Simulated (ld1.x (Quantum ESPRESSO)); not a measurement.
**An ultrasoft potential for Zn, from input to tests**

Aim: build the potential from the settings below, then test how well it stands in for the atom: other configurations, scattering, ghost states and the plane-wave cutoff that it needs.

Program: ld1.x (Quantum ESPRESSO) 7.5. Reference atom: PBE, scalar-relativistic, spherical and spin-unpolarised. All values are calculated.

## 1. Starting point

The settings as typed:

* element: zinc (Zn, Z = 30)
* type: ultrasoft
* frozen core: [Ne]
* valence charge: 20
* reference configuration: 3s2 3p6 3d10 4s2 4p0
* partial waves: 3s (bound): rcut 1.15, rcutus 1.30 bohr; 4s (bound): rcut 1.15, rcutus 1.30 bohr; 3p (bound): rcut 1.40, rcutus 1.45 bohr; 4p (bound, empty): rcut 1.40, rcutus 1.45 bohr; 3d (bound): rcut 1.20, rcutus 1.55 bohr; 3d channel at 1.7 Ry: rcut 1.20, rcutus 1.55 bohr
* local potential: all-electron potential smoothed inside 1.20 bohr (lloc = -1)
* core correction: a·sin(br)/r model core inside 0.95 bohr
* augmentation charge: PSQ, radius 1.15 bohr

An earlier all-electron run gives the scale for the radii.

All-electron outer shells of the reference configuration (PBE, scalar-relativistic, ld1.x):

```json
{"shell": "2s", "level (eV)": "-1158.33", "outermost node (bohr)": "0.07", "outermost maximum (bohr)": "0.19"}
{"shell": "2p", "level (eV)": "-1004.03", "outermost node (bohr)": "–", "outermost maximum (bohr)": "0.15"}
{"shell": "3s", "level (eV)": "-129.23", "outermost node (bohr)": "0.28", "outermost maximum (bohr)": "0.59"}
{"shell": "3p", "level (eV)": "-83.40", "outermost node (bohr)": "0.25", "outermost maximum (bohr)": "0.59"}
{"shell": "3d", "level (eV)": "-10.14", "outermost node (bohr)": "–", "outermost maximum (bohr)": "0.57"}
{"shell": "4s", "level (eV)": "-5.98", "outermost node (bohr)": "0.85", "outermost maximum (bohr)": "2.09"}
{"shell": "4p", "level (eV)": "-1.12", "outermost node (bohr)": "0.92", "outermost maximum (bohr)": "3.08"}
```

## 2. Generation

File Zn.in:

```
 &input
   title='Zn', zed=30., rel=1, dft='PBE', iswitch=3,
   config='[Ar] 3d10 4s2 4p0',
   nld=3, rlderiv=1.70, eminld=-11.0, emaxld=5.0, deld=0.04
 /
 &inputp
   pseudotype=3, tm=.true., lloc=-1, rcloc=1.20,
   nlcc=.true., rcore=0.95,
   which_augfun='PSQ', rmatch_augfun=1.15,
   file_pseudopw='Zn.UPF', file_wfcaegen='ae.wfc', file_wfcncgen='nc.wfc', file_beta='beta', file_chi='chi', file_wfcusgen='us.wfc'
 /
6
3S  1  0   2.00   0.00  1.15  1.30  0.0
4S  2  0   2.00   0.00  1.15  1.30  0.0
3P  2  1   6.00   0.00  1.40  1.45  0.0
4P  3  1   0.00   0.00  1.40  1.45  0.0
3D  3  2  10.00   0.00  1.20  1.55  0.0
3D  3  2   0.00   1.70  1.20  1.55  0.0
 &test
   configts(1)='3s2 3p6 3d10 4s2 4p0'
 /
```

Command:

```bash
$ ld1.x < Zn.in > Zn.out
```

What the program wrote to Zn.out (without the banner and most projector matrices):

```text
     Program LD1 v.7.5
     --------------------------- All-electron run ----------------------------

     Zn
     scalar relativistic calculation

     atomic number is 30.00
     dft =PBE   lsd =0 sic =0 latt =0  beta=0.20 tr2=1.0E-14
     Exchange-correlation= PBE
                           (   1   4   3   4   0   0   0)
     mesh =1201 r(mesh) =  99.36527 a.u. xmin = -7.00 dx = 0.01250
     1 Ry =  13.60569312 eV, c = 137.03599908

     n l     nl                  e(Ry)          e(Ha)          e(eV)
     1 0     1S 1( 2.00)      -700.1289      -350.0645     -9525.7391
     2 0     2S 1( 2.00)       -85.1358       -42.5679     -1158.3320
     2 1     2P 1( 6.00)       -73.7947       -36.8974     -1004.0284
     3 0     3S 1( 2.00)        -9.4984        -4.7492      -129.2320
     3 1     3P 1( 6.00)        -6.1299        -3.0650       -83.4022
     3 2     3D 1(10.00)        -0.7453        -0.3726       -10.1401
     4 0     4S 1( 2.00)        -0.4394        -0.2197        -5.9784
     4 1     4P 1( 0.00)        -0.0820        -0.0410        -1.1157

     final scf error:  2.0E-15 reached in  27 iterations

     Etot =   -3592.040867 Ry,   -1796.020433 Ha,  -48872.205716 eV

     Ekin =    3649.231452 Ry,    1824.615726 Ha,   49650.323265 eV
     Encl =   -8655.752198 Ry,   -4327.876099 Ha, -117767.508157 eV
     Eh   =    1557.506062 Ry,     778.753031 Ha,   21190.949512 eV
     Exc  =    -143.026182 Ry,     -71.513091 Ha,   -1945.970336 eV

     normalization and overlap integrals

     s(1S/1S) =  1.000000  <r> =   0.0503  <r2> =    0.0034  r(max) =   0.0329
     s(2S/2S) =  1.000000  <r> =   0.2262  <r2> =    0.0604  r(max) =   0.1894
     s(2P/2P) =  1.000000  <r> =   0.1983  <r2> =    0.0482  r(max) =   0.1513
     s(3S/3S) =  1.000000  <r> =   0.6810  <r2> =    0.5360  r(max) =   0.5908
     s(3P/3P) =  1.000000  <r> =   0.7133  <r2> =    0.6015  r(max) =   0.5908
     s(3D/3D) =  1.000000  <r> =   0.9115  <r2> =    1.1324  r(max) =   0.5691
     s(4S/4S) =  1.000000  <r> =   2.6547  <r2> =    8.2934  r(max) =   2.0882
     s(4P/4P) =  1.000000  <r> =   4.3426  <r2> =   23.2889  r(max) =   3.0765

     ------------------------ End of All-electron run ------------------------

     --------------------- Generating US pseudopotential ---------------------

      Generating local potential from pseudized AE potential:
      Matching radius rcloc =   1.2000

      Local pseudo, rcloc= 1.190 Estimated cut-off energy=    17.63 Ry

      Computing core charge for nlcc:

       r > 0.95 : true rho core
       r < 0.95 : rho core = a sin(br)/r    a=   0.00  b=   3.11

      Integrated core pseudo-charge :   0.00
      Wfc-us  3S rcutus= 1.315  Estimated cut-off energy=    32.40 Ry
      Wfc-us  4S rcutus= 1.315  Estimated cut-off energy=    66.87 Ry
      Wfc-us  3P rcutus= 1.453  Estimated cut-off energy=    41.16 Ry
      Wfc-us  4P rcutus= 1.453  Estimated cut-off energy=    78.05 Ry
      Wfc-us  3D rcutus= 1.566  Estimated cut-off energy=    47.90 Ry
      Wfc-us  3D rcutus= 1.566  Estimated cut-off energy=    87.90 Ry

     Q pseudized with Bessel functions
     Expected ecutrho=     320.7492 due to l1=  2   l2=  2

     ------------------- End of pseudopotential generation -------------------

     [... the all-electron block is printed once more ...]


     Computing logarithmic derivative in   1.69905
     Computing logarithmic derivative in   1.69905
     Computing the partial wave expansion
     R is outside the sphere for l=    0 j= 0.00
     R is outside the sphere for l=    0 j= 0.00
     R is outside the sphere for l=    1 j= 0.00
     R is outside the sphere for l=    1 j= 0.00
     R is outside the sphere for l=    2 j= 0.00
     R is outside the sphere for l=    2 j= 0.00

     ---------------------- Testing the pseudopotential ----------------------

     Zn
     scalar relativistic calculation

     atomic number is 30.00   valence charge is 20.00
     dft =PBE   lsd =0 sic =0 latt =0  beta=0.20 tr2=1.0E-14
     mesh =1201 r(mesh) =  99.36527 xmin = -7.00 dx = 0.01250

     n l     nl             e AE (Ry)        e PS (Ry)    De AE-PS (Ry)
     1 0     3S   1( 2.00)       -9.49837       -9.49833       -0.00004
     2 1     3P   1( 6.00)       -6.12995       -6.12991       -0.00004
     3 2     3D   1(10.00)       -0.74529       -0.74526       -0.00003
     2 0     4S   1( 2.00)       -0.43941       -0.43940       -0.00001
     3 1     4P   1( 0.00)       -0.08200       -0.08200       -0.00000

     eps = 3.1E-15  iter =  6

     Etot =   -3592.040867 Ry,   -1796.020433 Ha,  -48872.205716 eV
     Etotps =  -457.314487 Ry,    -228.657244 Ha,   -6222.080577 eV

     Ekin =      63.356769 Ry,      31.678384 Ha,     862.012751 eV
     Encl =    -974.344817 Ry,    -487.172408 Ha,  -13256.636571 eV
     Ehrt =     405.940649 Ry,     202.970324 Ha,    5523.103891 eV
     Ecxc =     -41.570879 Ry,     -20.785440 Ha,    -565.600624 eV
     (Ecc =      -0.000237 Ry,      -0.000119 Ha,      -0.003230 eV)
     Epseu=      89.303791 Ry,      44.651896 Ha,    1215.039975 eV

     ---------------------- End of pseudopotential test ----------------------
```

It took 1.4 s on 1 thread of Neoverse-V1, shared host. This counts the later configuration tests of the new file too.

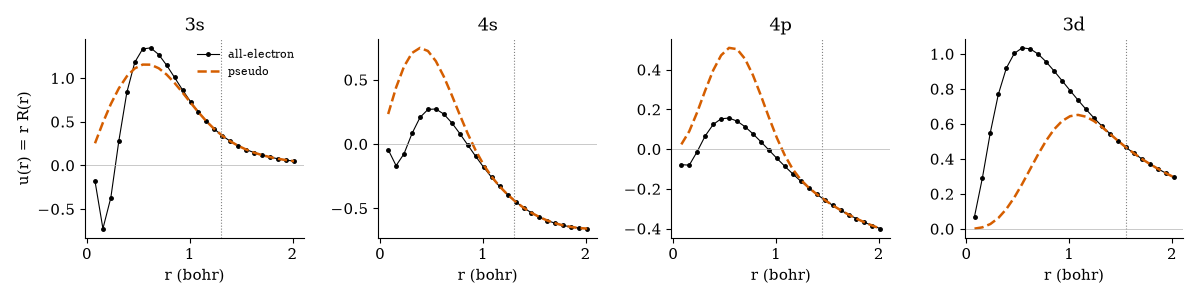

Bound waves of the atom and their pseudo partners (3s, 4s, 4p, 3d), with the matching radii dotted. The curves join 26 sampled radii, too few to resolve the innermost nodes.

## 3. Transferability test

File Zn.test.in:

```
 &input
   title='Zn', zed=30., rel=1, dft='PBE', iswitch=2,
   config='[Ar] 3d10 4s2 4p0'
 /
 &test
   file_pseudo='Zn.UPF', nconf=8,
   configts(1)='3s2 3p6 3d10 4s2 4p0',
   configts(2)='3s2 3p6 3d10 4s1 4p0',
   configts(3)='3s2 3p6 3d10 4s0 4p0',
   configts(4)='3s2 3p6 3d9 4s0 4p0',
   configts(5)='3s2 3p6 3d9 4s2 4p0',
   configts(6)='3s2 3p6 3d9 4s2 4p1',
   configts(7)='3s1 3p6 3d10 4s2 4p0',
   configts(8)='3s2 3p6 3d10 4s1 4p1'
 /
```

Command:

```bash
$ ld1.x < Zn.test.in > Zn.test.out
```

Zn.test.out, the pseudopotential blocks, each with the warnings that came before it:

```text
     ---------------------- Testing the pseudopotential ----------------------

     Zn
     scalar relativistic calculation

     atomic number is 30.00   valence charge is 20.00
     dft =PBE   lsd =0 sic =0 latt =0  beta=0.20 tr2=1.0E-14
     mesh =1201 r(mesh) =  99.36527 xmin = -7.00 dx = 0.01250

     n l     nl             e AE (Ry)        e PS (Ry)    De AE-PS (Ry)
     1 0     3S   1( 2.00)       -9.49837       -9.49833       -0.00004
     2 1     3P   1( 6.00)       -6.12995       -6.12991       -0.00004
     3 2     3D   1(10.00)       -0.74529       -0.74526       -0.00003
     2 0     4S   1( 2.00)       -0.43941       -0.43940       -0.00001
     3 1     4P   1( 0.00)       -0.08200       -0.08200       -0.00000

     eps = 3.1E-15  iter =  6

     Etot =   -3592.040867 Ry,   -1796.020433 Ha,  -48872.205716 eV
     Etotps =  -457.314487 Ry,    -228.657244 Ha,   -6222.080577 eV

     Ekin =      63.356769 Ry,      31.678384 Ha,     862.012751 eV
     Encl =    -974.344817 Ry,    -487.172408 Ha,  -13256.636571 eV
     Ehrt =     405.940649 Ry,     202.970324 Ha,    5523.103891 eV
     Ecxc =     -41.570879 Ry,     -20.785440 Ha,    -565.600624 eV
     (Ecc =      -0.000237 Ry,      -0.000119 Ha,      -0.003230 eV)
     Epseu=      89.303791 Ry,      44.651896 Ha,    1215.039975 eV

     ---------------------- End of pseudopotential test ----------------------

     ---------------------- Testing the pseudopotential ----------------------

     Zn
     scalar relativistic calculation

     atomic number is 30.00   valence charge is 20.00
     dft =PBE   lsd =0 sic =0 latt =0  beta=0.20 tr2=1.0E-14
     mesh =1201 r(mesh) =  99.36527 xmin = -7.00 dx = 0.01250

     n l     nl             e AE (Ry)        e PS (Ry)    De AE-PS (Ry)
     1 0     3S   1( 2.00)      -10.20896      -10.20892       -0.00004
     2 1     3P   1( 6.00)       -6.84159       -6.84140       -0.00018
     3 2     3D   1(10.00)       -1.45234       -1.45286        0.00052
     2 0     4S   1( 1.00)       -1.02881       -1.02876       -0.00004
     3 1     4P   1( 0.00)       -0.57164       -0.57165        0.00001

     eps = 5.4E-16  iter = 11

     Etot =   -3591.314101 Ry,   -1795.657050 Ha,  -48862.317563 eV
     Etotps =  -456.587679 Ry,    -228.293839 Ha,   -6212.191839 eV
     dEtot_ae =       0.726766 Ry
     dEtot_ps =       0.726809 Ry,   Delta E=      -0.000043 Ry

     Ekin =      60.743984 Ry,      30.371992 Ha,     826.464011 eV
     Encl =    -960.223436 Ry,    -480.111718 Ha,  -13064.505399 eV
     Ehrt =     392.171493 Ry,     196.085747 Ha,    5335.764990 eV
     Ecxc =     -41.168019 Ry,     -20.584010 Ha,    -560.119440 eV
     (Ecc =      -0.000237 Ry,      -0.000119 Ha,      -0.003230 eV)
     Epseu=      91.888299 Ry,      45.944150 Ha,    1250.203998 eV

     ---------------------- End of pseudopotential test ----------------------

     ---------------------- Testing the pseudopotential ----------------------

     Zn
     scalar relativistic calculation

     atomic number is 30.00   valence charge is 20.00
     dft =PBE   lsd =0 sic =0 latt =0  beta=0.20 tr2=1.0E-14
     mesh =1201 r(mesh) =  99.36527 xmin = -7.00 dx = 0.01250

     n l     nl             e AE (Ry)        e PS (Ry)    De AE-PS (Ry)
     1 0     3S   1( 2.00)      -11.03312      -11.03304       -0.00008
     2 1     3P   1( 6.00)       -7.66650       -7.66609       -0.00041
     3 2     3D   1(10.00)       -2.26787       -2.26927        0.00140
     2 0     4S   1( 0.00)       -1.69262       -1.69266        0.00004
     3 1     4P   1( 0.00)       -1.15083       -1.15142        0.00059

     eps = 1.8E-15  iter = 11

     Etot =   -3589.958585 Ry,   -1794.979293 Ha,  -48843.874834 eV
     Etotps =  -455.232046 Ry,    -227.616023 Ha,   -6193.747524 eV
     dEtot_ae =       2.082281 Ry
     dEtot_ps =       2.082441 Ry,   Delta E=      -0.000160 Ry

     Ekin =      56.394882 Ry,      28.197441 Ha,     767.291463 eV
     Encl =    -943.847958 Ry,    -471.923979 Ha,  -12841.705675 eV
     Ehrt =     376.959472 Ry,     188.479736 Ha,    5128.794895 eV
     Ecxc =     -40.742034 Ry,     -20.371017 Ha,    -554.323614 eV
     (Ecc =      -0.000237 Ry,      -0.000119 Ha,      -0.003230 eV)
     Epseu=      96.003592 Ry,      48.001796 Ha,    1306.195407 eV

     ---------------------- End of pseudopotential test ----------------------

     BEWARE! Errors in PS-KS equations
     Warning: n=1, l=0 expected 0 nodes, found 1
     Warning: n=2, l=0 expected 1 nodes, found 3
     Warning: n=2, l=1 expected 0 nodes, found 1
     ---------------------- Testing the pseudopotential ----------------------

     Zn
     scalar relativistic calculation

     atomic number is 30.00   valence charge is 20.00
     dft =PBE   lsd =0 sic =0 latt =0  beta=0.20 tr2=1.0E-14
     mesh =1201 r(mesh) =  99.36527 xmin = -7.00 dx = 0.01250

     n l     nl             e AE (Ry)        e PS (Ry)    De AE-PS (Ry)
     1 0     3S   1( 2.00)      -12.57409      -12.57409        0.00000
     2 1     3P   1( 6.00)       -9.19206       -9.19206        0.00000
     3 2     3D   1( 9.00)       -3.72772       -3.72772        0.00000
     2 0     4S   1( 0.00)       -2.61361       -2.61361        0.00000
     3 1     4P   1( 0.00)       -1.95828       -1.95828        0.00000

     eps = 5.1E-29  iter =  3

     Etot =   -3586.979404 Ry,   -1793.489702 Ha,  -48803.341013 eV
     Etotps =  -113.850217 Ry,     -56.925108 Ha,   -1549.011111 eV
     dEtot_ae =       5.061462 Ry
     dEtot_ps =     343.464271 Ry,   Delta E=    -338.402808 Ry

     Ekin =    -113.849979 Ry,     -56.924990 Ha,   -1549.007882 eV
     Encl =       0.000000 Ry,       0.000000 Ha,       0.000000 eV
     Ehrt =       0.000000 Ry,       0.000000 Ha,       0.000000 eV
     Ecxc =      -0.000237 Ry,      -0.000119 Ha,      -0.003230 eV
     (Ecc =      -0.000237 Ry,      -0.000119 Ha,      -0.003230 eV)

     ---------------------- End of pseudopotential test ----------------------
```

5 tests gave no usable energy difference (3s2 3p6 3d9 4s0 4p0; 3s2 3p6 3d9 4s2 4p0; 3s2 3p6 3d9 4s2 4p1; 3s1 3p6 3d10 4s2 4p0; others); the test run stopped with "negative rho".

Energies count from the reference configuration 3s2 3p6 3d10 4s2 4p0; the error is all-electron less pseudo.

```tsv
valence configuration	charge	ΔE all-electron (eV)	error AE − PS (meV)
3s2 3p6 3d10 4s1 4p0	+1	9.888	-0.6
3s2 3p6 3d10 4s0 4p0	+2	28.331	-2.2
```

## 4. Logarithmic derivatives

Taken from the files of the generation run. The phase is arctan(r·u′/u) with u = r·R, unwrapped, with energies in Ry. A pole is an energy at which the radial function vanishes at the test radius. The pseudo phase is shifted by a multiple of π to meet the all-electron one at the reference energy. Levels narrower than the energy grid can be missing from the poles. Left out: s, where the overlap operator is not positive , so their phases aren't trusted. The last column is the largest difference on the grid between −1 and +1 Ry.

| channel | radius (bohr) | reference (Ry) | poles AE | poles PS | window around the reference with phases within 0.05 rad (Ry) | largest difference near zero (rad) |
| --- | --- | --- | --- | --- | --- | --- |
| p | 1.70 | -0.08 | -5.97 | -5.97 | below 1.4 | 0.017 |
| d | 1.70 | -0.75 | -0.25 | -0.25 | below 4.1 | 0.001 |

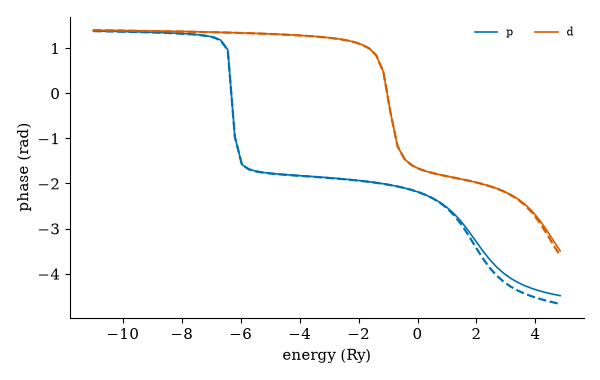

All-electron (solid) and pseudo (dashed) phases against energy.

## 5. Cutoff and ghost test in a Bessel basis

A separate test, outside the generator: the pseudo-atom's Hamiltonian at the reference potential is diagonalised in spherical Bessel functions j_l(qr) that vanish at 20 bohr, with q² up to the cutoff.

No cutoffs are read. The overlap operator is not positive in s (lowest eigenvalue -0.085), so the test is not defined there. The ghost test is not conclusive.

## 6. Summary of results

| quantity | value |
| --- | --- |
| cutoffs | not determined |
| bound ghosts | not determined |
| largest test error (AE − PS) | -2.2 meV, for 3s2 3p6 3d10 4s0 4p0 (5 tests unsolved) |
| largest phase difference near zero energy, channels read | 0.017 rad |
| lowest eigenvalue of the overlap (Bessel basis) | -0.085 (s) |
| density cutoff estimated by the generator | 321 Ry |

What this shows: The overlap operator is not positive definite in s, so a plane-wave run would break down once the basis is large enough. The worst unpolarised test, 3s2 3p6 3d10 4s0 4p0, is off by 2.2 meV on 28.3 eV; by total energies transferability rates as very good where solved. The test run broke off, so later configurations gave nothing; the verdict rests on few tests. No cutoffs are read. Ghosts could not be judged. Near zero energy the phases of the channels with partial waves that could be evaluated agree within 0.017 rad. All of this concerns the isolated atom, not yet a solid.
